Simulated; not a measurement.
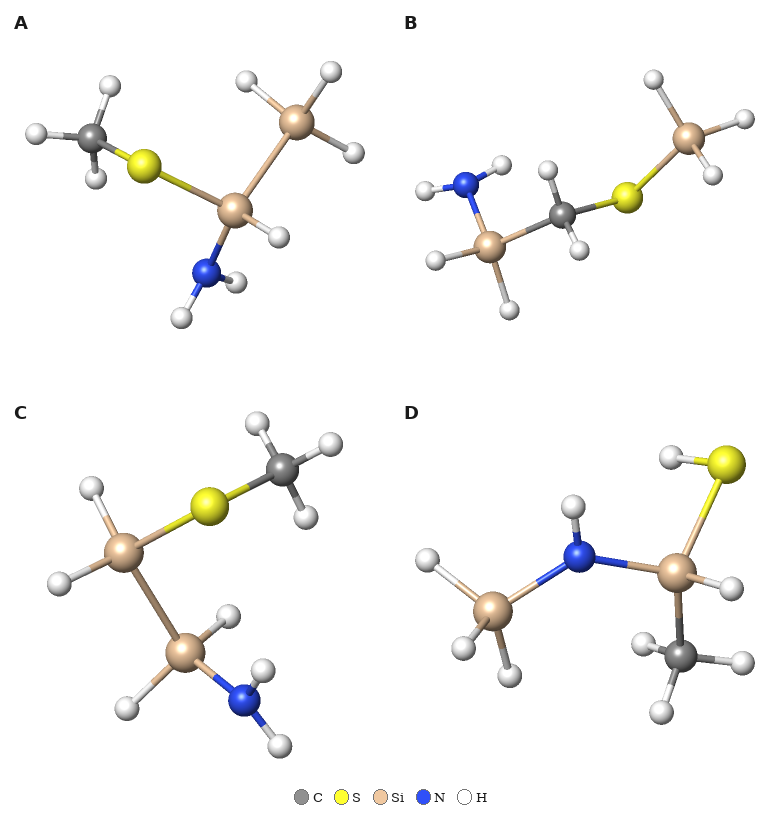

(Drawn from a calculation with the program.)

Match each picture to its SMILES.
(1) N[SiH2]CS[SiH3]
(2) CS[Si@@H](N)[SiH3]
(3) C[Si@@H](S)N[SiH3]
(4) CS[SiH2][SiH2]N

Answer. A is (2), B is (1), C is (4), D is (3).

Time and hardware: 4 timed runs behind this needed 25 to 92 s of wall time each, on 2 threads of AMD EPYC 7R13, plus one NVIDIA H100 GPU for one of the runs. Shared hosts and GPUs; development build.
